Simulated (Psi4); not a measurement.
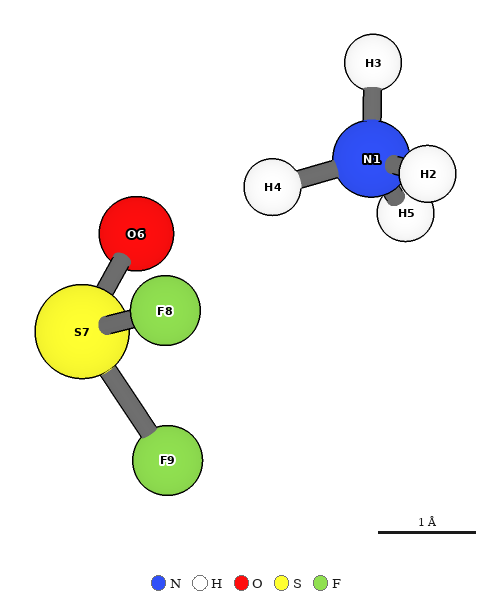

Figure 1. The structure (ball-and-stick view, seen at a tilt; atoms are numbered from 1 in the order of the input).

**Interaction calculation of NH4SOF2 (charge +1) (part 1 of 2)**

NH4SOF2, charge +1, SMILES [NH4+].O=S(F)F, computed with SAPT0-D3BJ/heavy-aug-cc-pVDZ, RHF (Psi4 1.11).

The geometry comes from this level: GFN2-xTB.

Input (f2h4nos.py)
```python
import psi4

psi4.set_memory(1600000000)
psi4.set_num_threads(1)
psi4.core.set_output_file('output.dat', False)

mol = psi4.geometry("""
1 1
N     -0.113290     1.460720     0.323370
H      0.252080     1.249070     1.256690
H     -0.943200     2.054080     0.402460
H     -0.383540     0.535410    -0.172510
H      0.603170     1.941160    -0.228180
--
0 1
O     -0.693470    -0.815650    -0.819680
S     -0.160700    -2.153230    -0.743080
F     -0.017890    -2.376240     0.883210
F      1.456830    -1.895320    -0.902280
units angstrom
symmetry c1
no_reorient
no_com
""")

psi4.set_options(dict(basis='heavy-aug-cc-pVDZ', reference='rhf', scf_type='df', freeze_core='true'))

e_tot = psi4.energy('sapt0-d3bj', molecule=mol)
print(f'sapt0-d3bj energy: {e_tot:.10f} Eh')
```

Run on 1 thread of AMD EPYC (Zen 3), 192 GiB of memory available, shared host.

Launch command:
```bash
python f2h4nos.py
```

What the program printed
```
=> Loading Basis Set <=

    Name: HEAVY-AUG-CC-PVDZ
    Role: ORBITAL
    Keyword: BASIS

   => Loading Basis Set <=

    Name: HEAVY-AUG-CC-PVDZ
    Role: ORBITAL
    Keyword: BASIS

  //>>>>>>>>>>>>>>>>>>>>>>>>>>>>>>>>>>>//
  //              Dimer HF             //
  //<<<<<<<<<<<<<<<<<<<<<<<<<<<<<<<<<<<//

   => Loading Basis Set <=

    Name: HEAVY-AUG-CC-PVDZ
    Role: ORBITAL
    Keyword: BASIS

         ---------------------------------------------------------
                                   SCF
                              RHF Reference
                        1 Threads,   1525 MiB Core
         ---------------------------------------------------------

  ==> Geometry <==

    Molecular point group: c1
    Full point group: C1

    Geometry (in Angstrom), charge = 1, multiplicity = 1:

       Center              X                  Y                   Z               Mass
    ------------   -----------------  -----------------  -----------------  -----------------
         N           -0.113290000000     1.460720000000     0.323370000000    14.003074004430
         H            0.252080000000     1.249070000000     1.256690000000     1.007825032230
         H           -0.943200000000     2.054080000000     0.402460000000     1.007825032230
         H           -0.383540000000     0.535410000000    -0.172510000000     1.007825032230
         H            0.603170000000     1.941160000000    -0.228180000000     1.007825032230
         O           -0.693470000000    -0.815650000000    -0.819680000000    15.994914619570
         S           -0.160700000000    -2.153230000000    -0.743080000000    31.972071174400
         F           -0.017890000000    -2.376240000000     0.883210000000    18.998403162730
         F            1.456830000000    -1.895320000000    -0.902280000000    18.998403162730

  Running in c1 symmetry.

  Rotational constants: A =      0.17491  B =      0.03901  C =      0.03790 [cm^-1]
  Rotational constants: A =   5243.69710  B =   1169.51746  C =   1136.06877 [MHz]
  Nuclear repulsion =  275.484857474551916

  Charge       = 1
  Multiplicity = 1
  Electrons    = 52
  Nalpha       = 26
  Nbeta        = 26

  ==> Algorithm <==

  SCF Algorithm Type is DF.
  DIIS enabled.
  MOM disabled.
  Fractional occupation disabled.
  Guess Type is SAD.
  Energy threshold   = 1.00e-08
  Density threshold  = 1.00e-08
  Integral threshold = 1.00e-12

  ==> Primary Basis <==

  Basis Set: HEAVY-AUG-CC-PVDZ
    Blend: HEAVY-AUG-CC-PVDZ
    Number of shells: 59
    Number of basis functions: 139
    Number of Cartesian functions: 149
    Spherical Harmonics?: true
    Max angular momentum: 2

   => Loading Basis Set <=

    Name: (HEAVY-AUG-CC-PVDZ AUX)
    Role: JKFIT
    Keyword: DF_BASIS_SCF

  ==> Integral Setup <==

  DFHelper Memory: AOs need 0.086 GiB; user supplied 1.118 GiB.
  SCF_SUBTYPE=INCORE selected. In-core MEM_DF algorithm will be used.
  Using in-core AOs.

  ==> MemDFJK: Density-Fitted J/K Matrices <==

    J tasked:                   Yes
    K tasked:                   Yes
    wK tasked:                   No
    Memory [MiB]:              1144
    Algorithm:                 Core
    Schwarz Cutoff:           1E-12
    Mask sparsity (%):       1.3767
    Fitting Condition:        1E-10

   => Auxiliary Basis Set <=

  Basis Set: (HEAVY-AUG-CC-PVDZ AUX)
    Blend: HEAVY-AUG-CC-PVDZ-JKFIT
    Number of shells: 188
    Number of basis functions: 564
    Number of Cartesian functions: 654
    Spherical Harmonics?: true
    Max angular momentum: 3

  Minimum eigenvalue in the overlap matrix is 1.2954614172E-03.
  Reciprocal condition number of the overlap matrix is 1.7777636481E-04.
    Using symmetric orthogonalization.

  ==> Pre-Iterations <==

  SCF Guess: Superposition of Atomic Densities via on-the-fly atomic UHF (no occupation information).

   -------------------------
    Irrep   Nso     Nmo
   -------------------------
     A        139     139
   -------------------------
    Total     139     139
   -------------------------

  ==> Iterations <==

                           Total Energy        Delta E     RMS |[F,P]|

   @DF-RHF iter SAD:  -727.44818259021724   -7.27448e+02   0.00000e+00
   @DF-RHF iter   1:  -727.60516682007813   -1.56984e-01   4.69793e-03 DIIS/ADIIS
   @DF-RHF iter   2:  -727.73148587724700   -1.26319e-01   2.96895e-03 DIIS/ADIIS
   @DF-RHF iter   3:  -727.79245415041521   -6.09683e-02   4.88017e-04 DIIS/ADIIS
   @DF-RHF iter   4:  -727.79480533583728   -2.35119e-03   1.49434e-04 DIIS/ADIIS
   @DF-RHF iter   5:  -727.79508502286785   -2.79687e-04   5.58268e-05 DIIS
   @DF-RHF iter   6:  -727.79512277416745   -3.77513e-05   1.81090e-05 DIIS
   @DF-RHF iter   7:  -727.79513196192840   -9.18776e-06   6.42125e-06 DIIS
   @DF-RHF iter   8:  -727.79513276379066   -8.01862e-07   2.16156e-06 DIIS
   @DF-RHF iter   9:  -727.79513290853845   -1.44748e-07   3.92166e-07 DIIS
   @DF-RHF iter  10:  -727.79513291257422   -4.03577e-09   1.01380e-07 DIIS
   @DF-RHF iter  11:  -727.79513291290721   -3.32989e-10   4.14222e-08 DIIS
   @DF-RHF iter  12:  -727.79513291297565   -6.84395e-11   1.22738e-08 DIIS
   @DF-RHF iter  13:  -727.79513291298133   -5.68434e-12   4.96404e-09 DIIS
  Energy and wave function converged.

  ==> Post-Iterations <==

    Orbital Energies [Eh]
    ---------------------

    Doubly Occupied:

       1A    -92.450098     2A    -26.525506     3A    -26.525141
       4A    -20.803297     5A    -15.884912     6A     -9.417977
       7A     -7.099352     8A     -7.098523     9A     -7.095520
      10A     -1.844205    11A     -1.789769    12A     -1.643097
      13A     -1.484294    14A     -1.155817    15A     -0.980624
      16A     -0.955428    17A     -0.944908    18A     -0.943948
      19A     -0.930405    20A     -0.900102    21A     -0.860476
      22A     -0.849240    23A     -0.823785    24A     -0.782068
      25A     -0.739698    26A     -0.684681

    Virtual:

      27A     -0.094721    28A     -0.093918    29A     -0.062692
      30A     -0.039263    31A     -0.034204    32A     -0.031713
      33A     -0.024634    34A      0.009836    35A      0.015372
      36A      0.031924    37A      0.061717    38A      0.078044
      39A      0.088339    40A      0.105579    41A      0.112165
      42A      0.117259    43A      0.137156    44A      0.166065
      45A      0.178120    46A      0.201265    47A      0.207726
      48A      0.219596    49A      0.233851    50A      0.250207
      51A      0.287075    52A      0.300626    53A      0.314459
      54A      0.344674    55A      0.365811    56A      0.376562
      57A      0.378670    58A      0.388840    59A      0.400669
      60A      0.412313    61A      0.434447    62A      0.444060
      63A      0.515510    64A      0.617483    65A      0.741548
      66A      0.748828    67A      0.761204    68A      0.771593
      69A      0.787678    70A      0.803711    71A      0.851537
      72A      0.892656    73A      0.894596    74A      0.903481
      75A      0.918245    76A      0.962560    77A      0.998163
      78A      1.079151    79A      1.105897    80A      1.140966
      81A      1.184131    82A      1.188370    83A      1.275586
      84A      1.301093    85A      1.362989    86A      1.390495
      87A      1.410200    88A      1.423356    89A      1.428446
      90A      1.434239    91A      1.445968    92A      1.449417
      93A      1.468479    94A      1.483436    95A      1.502152
      96A      1.532709    97A      1.544074    98A      1.609343
      99A      1.617947   100A      1.629093   101A      1.650346
     102A      1.726631   103A      1.776957   104A      1.797437
     105A      1.812612   106A      1.827143   107A      1.903065
     108A      1.932042   109A      2.043896   110A      2.097206
     111A      2.110609   112A      2.155411   113A      2.165926
     114A      2.205951   115A      2.437127   116A      2.678026
     117A      2.686326   118A      2.748581   119A      2.887767
     120A      2.952656   121A      2.981920   122A      2.997541
     123A      3.033841   124A      3.161871   125A      3.474733
     126A      3.481755   127A      3.514708   128A      3.616081
     129A      3.759523   130A      4.647038   131A      4.697525
     132A      4.714945   133A      4.737215   134A      4.782859
     135A      4.811942   136A      4.860039   137A      4.868973
     138A      4.914245   139A      5.001841

    Final Occupation by Irrep:
              A
    DOCC [    26 ]
    NA   [    26 ]
    NB   [    26 ]

  @DF-RHF Final Energy:  -727.79513291298133

   => Energetics <=

    Nuclear Repulsion Energy =            275.4848574745519159
    One-Electron Energy =               -1544.1342412914939359
    Two-Electron Energy =                 540.8542509039606330
    Total Energy =                       -727.7951329129813303

Computation Completed

Properties will be evaluated at   0.000000,   0.000000,   0.000000 [a0]

Properties computed using the SCF density matrix

 Multipole Moments:

 ------------------------------------------------------------------------------------
     Multipole            Electronic (a.u.)      Nuclear  (a.u.)        Total (a.u.)
 ------------------------------------------------------------------------------------

 L = 1.  Multiply by 2.5417464519 to convert [e a0] to [Debye]
 Dipole X            :         -7.1567720            6.7406153           -0.4161567
 Dipole Y            :        120.7159441         -119.8391743            0.8767697
 Dipole Z            :         28.4384319          -28.5278725           -0.0894406
 Magnitude           :                                                    0.9746339

 ------------------------------------------------------------------------------------

	total time  =          3 seconds =       0.05 minutes

  //>>>>>>>>>>>>>>>>>>>>>>>>>>>>>>>>>>>//
  //            Monomer A HF           //
  //<<<<<<<<<<<<<<<<<<<<<<<<<<<<<<<<<<<//

  ==> Geometry <==

    Molecular point group: c1
    Full point group: C1

    Geometry (in Angstrom), charge = 1, multiplicity = 1:

       Center              X                  Y                   Z               Mass
    ------------   -----------------  -----------------  -----------------  -----------------
         N           -0.113290000000     1.460720000000     0.323370000000    14.003074004430
         H            0.252080000000     1.249070000000     1.256690000000     1.007825032230
         H           -0.943200000000     2.054080000000     0.402460000000     1.007825032230
         H           -0.383540000000     0.535410000000    -0.172510000000     1.007825032230
         H            0.603170000000     1.941160000000    -0.228180000000     1.007825032230
      Gh(O)          -0.693470000000    -0.815650000000    -0.819680000000    15.994914619570
      Gh(S)          -0.160700000000    -2.153230000000    -0.743080000000    31.972071174400
      Gh(F)          -0.017890000000    -2.376240000000     0.883210000000    18.998403162730
      Gh(F)           1.456830000000    -1.895320000000    -0.902280000000    18.998403162730

  Running in c1 symmetry.

  Rotational constants: A =      0.17491  B =      0.03901  C =      0.03790 [cm^-1]
  Rotational constants: A =   5243.69710  B =   1169.51746  C =   1136.06877 [MHz]
  Nuclear repulsion =   16.142654246187025

  Charge       = 1
  Multiplicity = 1
  Electrons    = 10
  Nalpha       = 5
  Nbeta        = 5

  ==> Iterations <==

                           Total Energy        Delta E     RMS |[F,P]|

   @DF-RHF iter SAD:   -56.47769792025804   -5.64777e+01   0.00000e+00
   @DF-RHF iter   1:   -56.50055447701560   -2.28566e-02   1.85463e-03 DIIS/ADIIS
   @DF-RHF iter   2:   -56.53942905427928   -3.88746e-02   5.96953e-04 DIIS/ADIIS
   @DF-RHF iter   3:   -56.54311828153721   -3.68923e-03   2.07039e-04 DIIS/ADIIS
   @DF-RHF iter   4:   -56.54369180663883   -5.73525e-04   3.39036e-05 DIIS
   @DF-RHF iter   5:   -56.54370543214307   -1.36255e-05   1.92601e-06 DIIS
   @DF-RHF iter   6:   -56.54370550884178   -7.66987e-08   1.98971e-07 DIIS
   @DF-RHF iter   7:   -56.54370550946366   -6.21881e-10   4.16986e-08 DIIS
   @DF-RHF iter   8:   -56.54370550949821   -3.45466e-11   1.01721e-08 DIIS
   @DF-RHF iter   9:   -56.54370550950043   -2.21689e-12   7.87900e-10 DIIS
  Energy and wave function converged.

  ==> Post-Iterations <==

    Final Occupation by Irrep:
              A
    DOCC [     5 ]
    NA   [     5 ]
    NB   [     5 ]

  @DF-RHF Final Energy:   -56.54370550950043

   => Energetics <=

    Nuclear Repulsion Energy =             16.1426542461870248
    One-Electron Energy =                -104.4601688568906752
    Two-Electron Energy =                  31.7738091012032271
    Total Energy =                        -56.5437055095004268

Computation Completed

Properties will be evaluated at   0.000000,   0.000000,   0.000000 [a0]

Properties computed using the SCF density matrix

 Multipole Moments:

 ------------------------------------------------------------------------------------
     Multipole            Electronic (a.u.)      Nuclear  (a.u.)        Total (a.u.)
 ------------------------------------------------------------------------------------
```

The Psi4 run behind this (9 atoms in its input) took 15 s of wall time on one thread of AMD EPYC 7R43 (Zen 3). The machine was shared with other jobs, which can slow a run.
